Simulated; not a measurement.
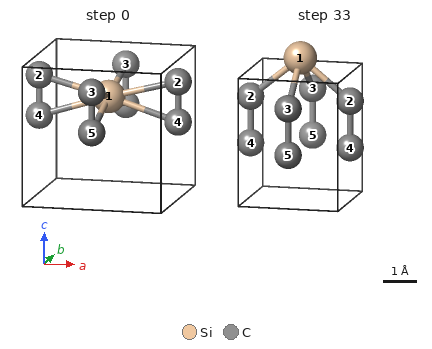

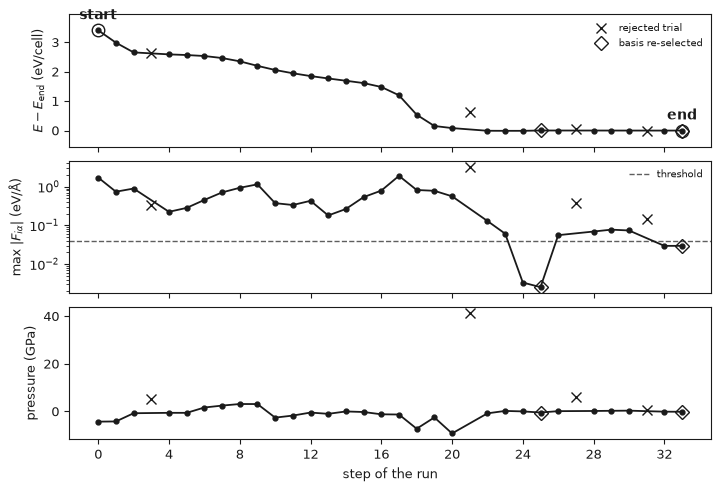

First and last geometry of a relaxation of crystalline SiC4 (a generated structure, set up in P4mm) (coarse preliminary run), with the history of the run. A ball-and-stick model of the cell of the calculation, seen slightly off an axis.

Level of theory: DFT PBE, scalar-relativistic, plane waves, PAW. Set-up: plane-wave cutoff 420 eV; k-point mesh 4 × 4 × 4; occupations gaussian; smearing width 0.1 eV; no spin polarisation; cell and atoms relaxed; force threshold 0.04 eV/Å; at most 70 steps.

Question: Read the history and describe the run.

Answer: It converged. The atom that moves furthest relative to the cell is Si1 (1.54 Å along +c). By element the largest moves are Si 1.54 Å, C 0.53 Å. Cell: a = b 4.339 → 3.114 Å (−28.2 %), c 4.327 → 3.969 Å (−8.3 %). Volume −52.7 %. Among the contacts that change: Si1–C4 4.240 → 2.005 Å, Si1–C4 (another image) 2.275 → 3.123 Å, Si1–C2 2.242 → 2.005 Å, C2–C4 1.250 → 1.444 Å. Among the angles between lasting bonds that change: Si1–C3–C5 75.4° → 129.0°, C2–Si1–C2 150.7° → 101.9°, Si1–C3–Si1 150.7° → 101.9°. The space group (tolerance 0.01 Å) goes from P4mm (No. 99) to P4/mmm (No. 123). After 27 accepted moves (33 points after the start) the energy has fallen by 3.408 eV per cell of the calculation. The largest force component goes from 1.7 to 0.03 eV/Å. Pressure: −4.28 GPa at the start and −0.14 GPa at the end. The line search rejected the trial steps at points 3, 21, 27, 31 of the run, counted from 0. At 2 points the geometry stayed and the basis and grid were re-selected for the new cell (energy shift of 11.8 meV per cell of the calculation at most each time).

The PBE cell relaxation behind this (5 atoms in its input) took 90 s of wall time on one thread of Arm Neoverse V1, with a peak memory of 0.31 GiB. Launch command: `dft run input.yaml --threads 1 --pin off --max-ram 2560MiB --backend cpu --events-out ev --progress --plain --runs-dir out`. The host was shared, so the time is rough. The program was a development build.
